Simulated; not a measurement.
## Si_i (4-fold void) in SiC (F-43m), charge +1

Wanted: the geometry of Si_i (4-fold void) at charge +1 in SiC (F-43m), and the states that it brings. We take a cell of 54 host atoms with 1 Si put in.

Calculated with an electronic-structure code; plane-wave PAW DFT, r2SCAN and PBEsol; relaxation and single points of a defect supercell at fixed charge in a uniform background.

## 1. The starting structure

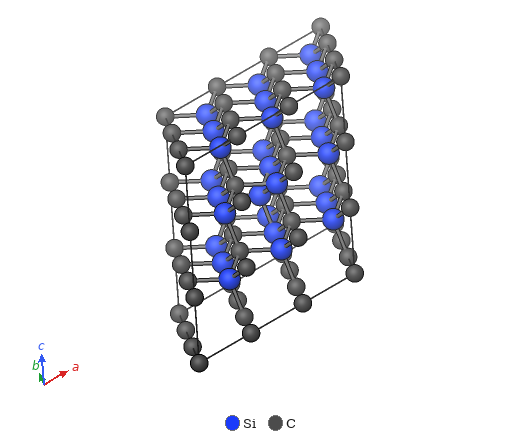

The cell as given, slightly off an axis (silicon blue, carbon dark grey). Bonds to atoms that aren't drawn are left out. Some periodic images of atoms are drawn too.

The cell holds 55 atoms: 28 Si and 27 C. Cell: a = 9.242 Å, b = 9.242 Å, c = 9.242 Å, α = 60.0°, β = 60.0°, γ = 60.0°. It derives from SiC (space group F-43m). Nearest the centre at fractional (0.250, 0.917, 0.250): Si55 at 0.00 Å, Si21 at 1.89 Å, Si3 at 1.89 Å, Si19 at 1.89 Å, Si33 at 1.89 Å, C4 at 2.18 Å, C20 at 2.18 Å, C2 at 2.18 Å. The cell carries charge +1.

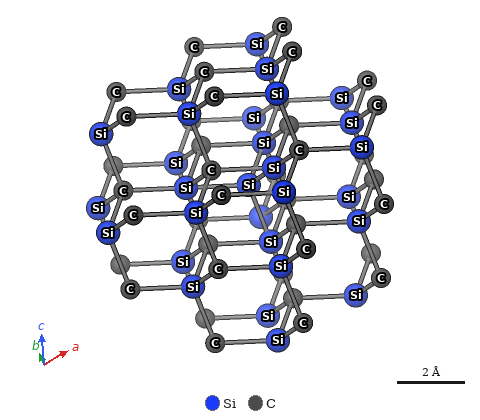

The atoms within 5 Å of the centre.

Structure file:

```xyz
55
Lattice="0.0000 6.5349 6.5349 6.5349 0.0000 6.5349 6.5349 6.5349 0.0000" Properties=species:S:1:pos:R:3 pbc="T T T"
Si    0.0000    0.0000    0.0000
C     1.0891    1.0891    1.0891
Si    2.1783    2.1783    0.0000
C     3.2674    3.2674    1.0891
Si    4.3566    4.3566    0.0000
C     5.4457    5.4457    1.0891
Si    2.1783    0.0000    2.1783
C     3.2674    1.0891    3.2674
Si    4.3566    2.1783    2.1783
C     5.4457    3.2674    3.2674
Si    6.5349    4.3566    2.1783
C     7.6240    5.4457    3.2674
Si    4.3566    0.0000    4.3566
C     5.4457    1.0891    5.4457
Si    6.5349    2.1783    4.3566
C     7.6240    3.2674    5.4457
Si    8.7132    4.3566    4.3566
C     9.8023    5.4457    5.4457
Si    0.0000    2.1783    2.1783
C     1.0891    3.2674    3.2674
Si    2.1783    4.3566    2.1783
C     3.2674    5.4457    3.2674
Si    4.3566    6.5349    2.1783
C     5.4457    7.6240    3.2674
Si    2.1783    2.1783    4.3566
C     3.2674    3.2674    5.4457
Si    4.3566    4.3566    4.3566
C     5.4457    5.4457    5.4457
Si    6.5349    6.5349    4.3566
C     7.6240    7.6240    5.4457
Si    4.3566    2.1783    6.5349
C     5.4457    3.2674    7.6240
Si    6.5349    4.3566    6.5349
C     7.6240    5.4457    7.6240
Si    8.7132    6.5349    6.5349
C     9.8023    7.6240    7.6240
Si    0.0000    4.3566    4.3566
C     1.0891    5.4457    5.4457
Si    2.1783    6.5349    4.3566
C     3.2674    7.6240    5.4457
Si    4.3566    8.7132    4.3566
C     5.4457    9.8023    5.4457
Si    2.1783    4.3566    6.5349
C     3.2674    5.4457    7.6240
Si    4.3566    6.5349    6.5349
C     5.4457    7.6240    7.6240
Si    6.5349    8.7132    6.5349
C     7.6240    9.8023    7.6240
Si    4.3566    4.3566    8.7132
C     5.4457    5.4457    9.8023
Si    6.5349    6.5349    8.7132
C     7.6240    7.6240    9.8023
Si    8.7132    8.7132    8.7132
C     9.8023    9.8023    9.8023
Si    7.6240    3.2674    7.6240
```

Known beforehand: the electronic dielectric constant, 7.06, and the static one, 10.43, computed on the host (DFPT, PBEsol, on the r2SCAN cell), and a cell off the functional's own equilibrium shifts the ionic part.

The cell's shortest repeat is 9.2 Å.

The total moment is held at 1 μB.

## 2. Relaxing the atoms, r2SCAN

Random displacements of about 0.05 Å break the site symmetry at the start, so that the relaxation can reach a distorted minimum if there is one. Forces are taken on a 2×2×2 shifted mesh. The cell holds 1 electron fewer than the neutral one, with a uniform background that keeps it neutral on the whole. The electron count is odd, so at least one spin is unpaired; this run locks the moment at 1 μB.

Input file qp1_M1.relax/input.yaml:

```yaml
crystal:
  lattice:
    - [0.0, 2.17829624, 2.17829624]
    - [2.17829624, 0.0, 2.17829624]
    - [2.17829624, 2.17829624, 0.0]
  atoms:
    - { symbol: Si, position: [0.0, 0.0, 0.0] }
    - { symbol: C, position: [0.25, 0.25, 0.25] }
  supercell: [3, 3, 3]
  defects: [{ interstitial: { symbol: Si, position: [0.25, 0.916667, 0.25] } }]
total_charge: 1
basis:
  ecutwfc: 500
  xc_grid: 2
hamiltonian:
  xc: r2scan
  pseudopotentials: { kind: paw, paw: { folder: soft_1 } }
kpoints:
  mp_grid: { grid: [2, 2, 2], shift: [0.5, 0.5, 0.5] }
magnetization:
  spin_polarized: true
  initial_magnetization: 1
  spin_locking: { lock_magnetization: hard }
scf:
  occupations: { method: fixed }
  max_iter: 100
output:
  forces: true
  charged_corrections: { epsilon: 7.06, static_epsilon: 10.43 }
relax:
  f_tol: 0.02
  max_steps: 80
  random_displacement: { amplitude: 0.05, seed: 4354 }
checkpoint:
  write: "../qp1_M1.relax.run"
  compress: false
  write_wavefunctions: true
  write_every: 100000
```

Run with:

```
$ dft run input.yaml --threads 4 --pin off --max-ram 7536MiB --backend cpu --events-out ev --progress --plain --runs-dir out
```

Numbers of over 12 decimals in the logs are rounded to 6 here.

The program printed:

```text
[... repeated set-up lines and file paths are left out, and long positions are rounded to six places ...]
Warning: This run holds its total moment fixed (magnetization.spin_locking.lock_magnetization: hard) and mixes its density by anderson or broyden (scf.mixing.algorithm, typed or taken by auto). [...]
Engine: dft, aarch64-unknown-linux-gnu
Pseudopotentials: kind: paw
Pseudopotential: Si, paw, valence charge 4, recommended cutoff 500 eV (meta_gga), soft_1/Si.paw
Pseudopotential: C, paw, valence charge 4, recommended cutoff 500 eV (meta_gga), soft_1/C.paw
Functional definition: r2SCAN
  parameter k0 = 0.174
  parameter k1 = 0.065
  parameter a1 = 4.9479
  exchange = r2scan_x(k0 = k0, k1 = k1, a1 = a1)
  correlation = r2scan_c
Crystal: 55 atoms, lattice volume = 558.142 Å³
Basis set: ecut = 500 eV, 14163 PW (Γ), exchange–correlation on 144×144×144 points (8 copies of the dense FFT grid, shifted against one another)
Bands: 165, of which v1, the nominal top of the filled ones, is band 110 counted from 1 (109 counted from 0)
Symmetry: 1 space group operations
k-points: 4 of 8 (time reversal used)
Non-local potential: Si, projectors of the file, l = 0: 2, l = 1: 2, l = 2: 1
Non-local potential: C, projectors of the file, l = 0: 2, l = 1: 2, l = 2: 1
PAW form: soft (Blöchl's): semilocal exchange-correlation on the pseudo side does not see the compensation charge
PAW frozen core: Si, regenerated for the run's functional (the file was generated under x = pbe(κ = 0.804, μ = 0.219515), c = pbe(β = 0.066725))
PAW frozen core: C, regenerated for the run's functional (the file was generated under x = pbe(κ = 0.804, μ = 0.219515), c = pbe(β = 0.066725))
PAW one-centre angular grid: Si, 302 points (default); XC on 160 Gauss nodes
PAW one-centre angular grid: C, 302 points (default); XC on 219 of its mesh's 2255 points in the sphere
Initial density: superposition of atomic densities (chi_scale 0.1, normalization cell)
Starting moments: Σ|m| = 1 μB on 55 of 55 sites
Initial wavefunctions: pseudopotential atomic-orbital guess
Functional: x = r2scan, c = r2scan; τ floored in thin density (d = 2e-4 eV/Å³)
SCF iter   1: F=—  HF=-24734.069082 eV  |F-HF|=—  |Δ(HF+E_count)|=         —  Δρ=7.24e-2 (↑7.24e-2 ↓7.23e-2)  dr2=1.45e2  dr2_τ=3.75e0  dr2_m=6.92e-2  M=1.000 μB ∫|m|=1.000 μB  β_m=1.20  ethr=3.10e-3  ⟨swp⟩=5.5  Hψ=4674  notcnv=0  defer=422
preconditioner: auto → Resta (q_TF=auto, 2.334 Å⁻¹)  ε∞=3.9  [insulator: Δε(μ)=0.080 eV  Ē_g=13.644 eV  n_scr=112 (ndim 8)  ℏωp=23.3 eV  f_vac=0.000  ε∞_Penn≈3.9]
spin=Collinear: Resta preconditioning applied to the charge; magnetization (m = ρ↑ − ρ↓) channel mixes plain (no charge-response kernel on spin).
SCF iter   2: F=—  HF=-24705.641759 eV  |F-HF|=—  |Δ(HF+E_count)|=    2.84e1  Δρ=4.23e-2 (↑4.23e-2 ↓4.23e-2)  dr2=4.82e1  dr2_τ=1.94e-1  dr2_m=3.98e-3  M=1.000 μB ∫|m|=1.169 μB  β_m=1.20  ethr=3.10e-3  ⟨swp⟩=3.0  Hψ=2345  notcnv=0  defer=421  κ⁻¹=1.0e0(r=1)
SCF iter   3: F=—  HF=-24696.384254 eV  |F-HF|=—  |Δ(HF+E_count)|=    9.26e0  Δρ=1.59e-2 (↑1.57e-2 ↓1.59e-2)  dr2=3.86e0  dr2_τ=1.81e-2  dr2_m=1.14e-2  M=1.000 μB ∫|m|=1.312 μB  β_m=1.20  ethr=3.10e-3  ⟨swp⟩=3.0  Hψ=2118  notcnv=0  defer=422  κ⁻¹=6.2e-2(r=2)
SCF iter   4: F=—  HF=-24696.810104 eV  |F-HF|=—  |Δ(HF+E_count)|=   4.26e-1  Δρ=1.05e-2 (↑1.05e-2 ↓1.04e-2)  dr2=1.39e0  dr2_τ=7.46e-3  dr2_m=3.15e-3  M=1.000 μB ∫|m|=1.184 μB  β_m=1.20  ethr=1.76e-3  ⟨swp⟩=3.1  Hψ=2059  notcnv=0  defer=427  κ⁻¹=3.4e-3(r=3)
SCF iter   5: F=—  HF=-24697.015365 eV  |F-HF|=—  |Δ(HF+E_count)|=   2.05e-1  Δρ=1.67e-3 (↑1.31e-3 ↓1.67e-3)  dr2=2.33e-2  dr2_τ=5.30e-4  dr2_m=4.43e-3  M=1.000 μB ∫|m|=1.027 μB  β_m=1.20  ethr=6.36e-4  ⟨swp⟩=3.6  Hψ=1863  notcnv=0  defer=428  κ⁻¹=1.0e-4(r=4)
SCF iter   6: F=—  HF=-24697.037117 eV  |F-HF|=—  |Δ(HF+E_count)|=   2.18e-2  Δρ=7.95e-4 (↑7.95e-4 ↓7.09e-4)  dr2=1.14e-2  dr2_τ=6.96e-5  dr2_m=4.58e-4  M=1.000 μB ∫|m|=1.038 μB  β_m=1.20  ethr=1.06e-5  ⟨swp⟩=4.4  Hψ=2256  notcnv=0  defer=428  κ⁻¹=5.4e-5(r=5)
SCF iter   7: F=—  HF=-24697.038585 eV  |F-HF|=—  |Δ(HF+E_count)|=   1.47e-3  Δρ=5.97e-4 (↑5.97e-4 ↓5.38e-4)  dr2=6.09e-3  dr2_τ=2.94e-5  dr2_m=1.17e-4  M=1.000 μB ∫|m|=1.045 μB  β_m=1.20  ethr=5.22e-6  ⟨swp⟩=3.1  Hψ=1845  notcnv=0  defer=428  κ⁻¹=1.2e-5(r=6)
SCF iter   8: F=—  HF=-24697.039380 eV  |F-HF|=—  |Δ(HF+E_count)|=   7.95e-4  Δρ=2.18e-4 (↑2.11e-4 ↓2.18e-4)  dr2=5.43e-4  dr2_τ=4.76e-6  dr2_m=4.70e-5  M=1.000 μB ∫|m|=1.067 μB  β_m=1.20  ethr=2.78e-6  ⟨swp⟩=3.1  Hψ=2185  notcnv=0  defer=428  κ⁻¹=9.1e-7(r=7)
SCF iter   9: F=—  HF=-24697.039641 eV  |F-HF|=—  |Δ(HF+E_count)|=   2.60e-4  Δρ=1.29e-4 (↑1.26e-4 ↓1.29e-4)  dr2=1.95e-4  dr2_τ=1.51e-6  dr2_m=9.50e-6  M=1.000 μB ∫|m|=1.063 μB  β_m=1.20  ethr=2.48e-7  ⟨swp⟩=2.1  Hψ=1900  notcnv=0  defer=428  κ⁻¹=7.8e-7(r=8)
SCF iter  10: F=—  HF=-24697.039780 eV  |F-HF|=—  |Δ(HF+E_count)|=   1.39e-4  Δρ=2.69e-5 (↑2.69e-5 ↓2.61e-5)  dr2=1.06e-5  dr2_τ=7.36e-8  dr2_m=7.58e-7  M=1.000 μB ∫|m|=1.059 μB  β_m=1.20  ethr=8.91e-8  ⟨swp⟩=2.8  Hψ=1904  notcnv=0  defer=428  κ⁻¹=2.4e-7(r=8)
SCF iter  11: F=—  HF=-24697.039783 eV  |F-HF|=—  |Δ(HF+E_count)|=   3.56e-6  Δρ=1.46e-5 (↑1.46e-5 ↓1.32e-5)  dr2=4.00e-6  dr2_τ=1.83e-8  dr2_m=9.14e-8  M=1.000 μB ∫|m|=1.058 μB  β_m=1.20  ethr=4.57e-9  ⟨swp⟩=4.1  Hψ=4009  notcnv=0  κ⁻¹=1.0e-6(r=8)
SCF iter  12: F=—  HF=-24697.039783 eV  |F-HF|=—  |Δ(HF+E_count)|=   4.85e-7  Δρ=6.57e-6 (↑5.81e-6 ↓6.57e-6)  dr2=5.25e-7  dr2_τ=4.28e-9  dr2_m=3.29e-8  M=1.000 μB ∫|m|=1.058 μB  β_m=1.20  ethr=1.82e-9  ⟨swp⟩=4.0  Hψ=3764  notcnv=0  κ⁻¹=3.2e-7(r=8)
SCF iter  13: F=-24697.039783 eV  HF=-24697.039783 eV  |F-HF|=5.74e-8  |Δ(HF+E_count)|=   1.71e-7  Δρ=3.32e-6 (↑3.32e-6 ↓3.32e-6)  dr2=1.60e-7  dr2_τ=1.17e-9  dr2_m=6.54e-9  M=1.000 μB ∫|m|=1.058 μB  ethr=2.40e-10  ⟨swp⟩=3.1  Hψ=3105  notcnv=0
SCF 1 converged in 13 iterations: F = -24697.039783 eV  dr2 = 1.60e-7
  greatest PAW one-centre occupation: 0.879 electrons in one spin orbital (limit 2), on the Si atom at site 54 (counted from 0), in its partial waves of l = 0
relax step   1: F+E_penalty+E_count = -24697.03978304 eV  Δ(F+E_penalty+E_count) = +0.000e0 eV  max|allowed force component| = 9.803e0 eV/Å  Δτ_max = 0.0000 Å  (13 SCF iters, dr2 threshold 1.00e-5 eV, accepted)
[... the SCF cycles and remarks between the steps are left out from here to the last step ...]
relax step   2: F+E_penalty+E_count = -24703.66713900 eV  Δ(F+E_penalty+E_count) = -6.627e0 eV  max|allowed force component| = 3.110e0 eV/Å  Δτ_max = 0.2000 Å  (8 SCF iters, dr2 threshold 1.00e-4 eV, accepted)
[...]
SCF iter   3: F=—  HF=-24706.413306 eV  |F-HF|=—  |Δ(HF+E_count)|=   5.27e-4  Δρ=1.57e-4 (↑1.57e-4 ↓1.56e-4)  dr2=4.98e-4  dr2_τ=1.23e-6  dr2_m=2.68e-7  M=1.000 μB ∫|m|=1.120 μB  β_m=1.20  ethr=1.27e-6  ⟨swp⟩=2.2  Hψ=1545  notcnv=0  defer=428  κ⁻¹=2.6e-1(r=2)
SCF iter   4: F=—  HF=-24706.413254 eV  |F-HF|=—  |Δ(HF+E_count)|=   5.17e-5  Δρ=5.84e-5 (↑5.65e-5 ↓5.84e-5)  dr2=7.02e-5  dr2_τ=2.36e-7  dr2_m=7.04e-7  M=1.000 μB ∫|m|=1.120 μB  β_m=1.20  ethr=2.27e-7  ⟨swp⟩=2.1  Hψ=1651  notcnv=0  defer=424  κ⁻¹=8.5e-3(r=3)
SCF iter   5: F=—  HF=-24706.413050 eV  |F-HF|=—  |Δ(HF+E_count)|=   2.04e-4  Δρ=2.88e-5 (↑2.81e-5 ↓2.88e-5)  dr2=1.84e-5  dr2_τ=5.18e-8  dr2_m=2.95e-8  M=1.000 μB ∫|m|=1.120 μB  β_m=1.20  ethr=3.20e-8  ⟨swp⟩=2.0  Hψ=1773  notcnv=0  defer=406  κ⁻¹=1.4e-3(r=4)
SCF iter   6: F=—  HF=-24706.413053 eV  |F-HF|=—  |Δ(HF+E_count)|=   2.40e-6  Δρ=1.04e-5 (↑1.04e-5 ↓1.01e-5)  dr2=1.80e-6  dr2_τ=1.07e-8  dr2_m=4.38e-8  M=1.000 μB ∫|m|=1.120 μB  β_m=1.20  ethr=8.39e-9  ⟨swp⟩=2.1  Hψ=1666  notcnv=0  defer=406  κ⁻¹=2.4e-4(r=5)
SCF iter   7: F=—  HF=-24706.413053 eV  |F-HF|=—  |Δ(HF+E_count)|=   3.96e-7  Δρ=6.33e-6 (↑6.15e-6 ↓6.33e-6)  dr2=8.62e-7  dr2_τ=2.84e-9  dr2_m=1.47e-8  M=1.000 μB ∫|m|=1.120 μB  β_m=1.20  ethr=8.24e-10  ⟨swp⟩=2.0  Hψ=1584  notcnv=0  defer=406  κ⁻¹=9.6e-5(r=6)
SCF iter   8: F=—  HF=-24706.413053 eV  |F-HF|=—  |Δ(HF+E_count)|=   1.93e-7  Δρ=2.18e-6 (↑2.18e-6 ↓2.10e-6)  dr2=6.94e-8  dr2_τ=5.21e-10  dr2_m=3.74e-9  M=1.000 μB ∫|m|=1.120 μB  β_m=1.20  ethr=4.57e-11  ⟨swp⟩=3.1  Hψ=4694  notcnv=0  κ⁻¹=1.6e-5(r=7)
SCF iter   9: F=—  HF=-24706.413053 eV  |F-HF|=—  |Δ(HF+E_count)|=   4.11e-8  Δρ=1.28e-6 (↑1.14e-6 ↓1.28e-6)  dr2=2.67e-8  dr2_τ=1.39e-10  dr2_m=1.12e-9  M=1.000 μB ∫|m|=1.120 μB  β_m=1.20  ethr=3.17e-11  ⟨swp⟩=4.0  Hψ=3197  notcnv=0  κ⁻¹=5.9e-6(r=8)
SCF iter  10: F=-24706.413053 eV  HF=-24706.413053 eV  |F-HF|=2.09e-9  |Δ(HF+E_count)|=   1.22e-8  Δρ=5.71e-7 (↑5.71e-7 ↓5.60e-7)  dr2=4.58e-9  dr2_τ=2.98e-11  dr2_m=1.05e-10  M=1.000 μB ∫|m|=1.120 μB  ethr=1.22e-11  ⟨swp⟩=4.0  Hψ=3764  notcnv=0
SCF 14 converged in 10 iterations: F = -24706.413053 eV  dr2 = 4.58e-9
relax step  14: F+E_penalty+E_count = -24706.41305321 eV  Δ(F+E_penalty+E_count) = -2.061e-3 eV  max|allowed force component| = 1.638e-2 eV/Å  Δτ_max = 0.0090 Å  (10 SCF iters, accepted)
NSCF: frozen V_eff on 4 k-points
the band table was solved once a step of the walk had ended and its energy, with any forces and stress, was formed, with the checks that follow a solve (7815 applications of the Hamiltonian). They found nothing against the state; [...]
iter 1 solved again at ethr=2.09e-12 eV; its pass at ethr=3.10e-3 eV (dr2=4.58e-9 eV) is discarded
SCF iter   1: F=—  HF=-24706.413053 eV  |F-HF|=—  |Δ(HF+E_count)|=         —  Δρ=5.71e-7 (↑5.71e-7 ↓5.60e-7)  dr2=4.58e-9  dr2_τ=2.98e-11  dr2_m=1.05e-10  M=1.000 μB ∫|m|=1.120 μB  β_m=1.20  ethr=2.09e-12  ⟨swp⟩=2.2  Hψ=4550  notcnv=0
SCF iter   2: F=-24706.413053 eV  HF=-24706.413053 eV  |F-HF|=1.24e-9  |Δ(HF+E_count)|=   1.47e-9  Δρ=4.18e-7 (↑4.14e-7 ↓4.18e-7)  dr2=2.59e-9  dr2_τ=1.31e-11  dr2_m=1.03e-11  M=1.000 μB ∫|m|=1.120 μB  ethr=2.09e-12  ⟨swp⟩=2.6  Hψ=2233  notcnv=0
SCF 15 converged in 2 iterations: F = -24706.413053 eV  dr2 = 2.59e-9
NSCF: frozen V_eff on 4 k-points
the band table was solved once a step of the walk had ended and its energy, with any forces and stress, was formed, with the checks that follow a solve (4940 applications of the Hamiltonian). They found nothing against the state; [...]
SCF converged after 2 iterations
Stability not checked: this state was not tested for a lower state beside it, because the mixer in use, unlike msr1, does not test its closes by its own steps (another_mixer; see scf.mixing.algorithm and scf.lower_state_search)
Magnetization: 1.0000 μB (110.0000 up, 109.0000 down)
Absolute magnetization: 1.1217 μB (∫|ρ↑−ρ↓|, with the PAW one-centre terms)
Spin contamination: 0.0115 ħ² per cell (⟨S²⟩ above its minimum at these occupations)
Per-site moments (μB) at R_I (Å): [(0.00249945, 0.770312), (0.034116, 0.774777), (0.00662856, 0.764256), [... 52 left out ...]
Free energy (F): -24706.413053 eV
Harris-Foulkes:  -24706.413053 eV  (|F-HF|=1.24e-9)
Internal energy: -24706.413053 eV  (E = F + TS)
E sigma→0 (E₀):  -24706.413053 eV
Fermi energy:    11.140854 (↑ 11.140854, ↓ 10.882042) eV
--- Per-component energies (eV) ---
  E_band       = 749.797947
  E_kinetic    = 3666.954510
  E_local      = -2539.458882  (includes V_loc(G=0)·N_el)
  E_nonlocal   = 1212.046718
  E_hartree    = 873.946517
  E_xc         = -2791.700257
  E_vxc        = -3232.920997  (∫ρ·V_xc dr)
  E_paw        = -17256.617034  (= ΣΔE_a)
  E_vpaw       = -255.147072  (= ΣTr[D̂ρ^β])
  E_aug_tail   = 0.000412  (compensation charges beyond the density's cutoff)
  E_vtau       = 150.430215  (kinetic-family band-sum trace: ∫τ·v_τ [+ j·A + Jᵃ·Aᵃ] dr)
  E_ewald      = -7868.776015
  E_core_change = -2.809022  (= ΣΔE_core)
  E_smearing   = -0.000000  (= −TS)
  E_closure    = -0.000000  (closes the sum)
  E_deformation_potential = 18.528621  (in the stress; not in F)
  Σ components = -24706.413053   (vs F -24706.413053, Δ=0.00e0)
--- Forces (eV/Å), atoms counted from 1 ---
  atom   1  Si    -0.00101868    -0.01048593     0.00511549
  atom   2  C     -0.00006487     0.00079653     0.00110319
  atom   3  Si     0.01281710    -0.00819560     0.00094008
  atom   4  C     -0.00083884    -0.00309135     0.00219419
  [... 11 atoms left out ...]
  atom  16  C     -0.00067645    -0.00005969     0.00084795
  [... 2 atoms left out ...]
  atom  19  Si    -0.00800263    -0.00822563     0.01540077
  atom  20  C      0.00509740     0.00485928    -0.00682296
  atom  21  Si    -0.01044666    -0.01260643     0.00294930
  [... 11 atoms left out ...]
  atom  33  Si    -0.00741488     0.01357918     0.00040540
  atom  34  C     -0.00395209    -0.00037994     0.00238794
  [... 20 atoms left out ...]
  atom  55  Si     0.00738422     0.01078793     0.01195323
  max |Σ_I F_I| component: 3.71e-3 eV/Å
--- Charged-cell corrections in eV (Makov–Payne, q = +1.000 e, ε = 10.430) ---
  F (periodic)     = -24706.413053  (uncorrected; the corrections below are reported, never added to it)
  E_corr1          = +0.242156  (monopole, q²α_M/2εL)
  F Makov-Payne    = -24706.170897  (F + E_corr1; no measured alignment; for a localised charge, not one spread in a band: unchecked)
  no potential alignment in this run, which stands beside a crystal: run the host's input off dft write-host-input, and read the two finished runs by dft place-levels (neither reads a slab, a wire or a sheet, whose cell leaves a vacuum)
--- Band table (eV; the first three rows and the last of 8) ---
  k-point 0 ↑: bands = ["-6.8771", "-5.8091", "-5.1671", "-4.8325", [... 157 left out ...] "18.4658", "18.5639", "18.5794", "18.7262"]
  k-point 1 ↑: bands = ["-6.6861", "-5.9698", "-5.5856", "-5.0868", [... 157 left out ...] "18.3072", "18.3609", "18.4434", "18.4472"]
  [... further k-points left out ...]
--- Relaxed structure (14 steps of the walk, 13 accepted, 0 SCFs on fresh bases) ---
  F+E_penalty+E_count = -24706.41305321 eV   max|allowed force component| = 1.638e-2 eV/Å
  atoms:
    - { symbol: Si, position: [-0.006182, -0.001660, 0.001182] }
    - { symbol: C, position: [0.081337, 0.084306, 0.076476] }
    - { symbol: Si, position: [-0.003968, -0.005721, 0.328469] }
    - { symbol: C, position: [0.083851, 0.080376, 0.413824] }
    [... 11 atoms left out ...]
    - { symbol: C, position: [0.077467, 0.745774, 0.417413] }
    [... 2 atoms left out ...]
    - { symbol: Si, position: [0.333350, 0.001635, -0.023597] }
    - { symbol: C, position: [0.422894, 0.091202, 0.052319] }
    - { symbol: Si, position: [0.297467, -0.034301, 0.479718] }
    [... 11 atoms left out ...]
    - { symbol: Si, position: [0.325979, 0.664355, 0.328454] }
    - { symbol: C, position: [0.412063, 0.752163, 0.413813] }
    [... 20 atoms left out ...]
    - { symbol: Si, position: [0.299349, 0.967747, 0.249482] }
```

It took 11 min on 4 threads of Arm Neoverse V2, shared host; peak memory 3.2 GiB.

(Continued in part 2 of 2.)

[Logs are printed without paths, hosts, clocks, repeated set-up lines and the standing remarks that a program may print on its own settings, such as how far it seeks lower states.]

[Hosts, paths, dates, database ids (printed as entryN), source tags and the programs' standing remarks are cut or masked in the printed files.]

[A defect's name tells the site on which it was built; relaxed atoms can leave that site.]

[For some hosts the program warned that the k-mesh of the response run may be too coarse for force constants and the static dielectric constant; such warnings are not shown here.]
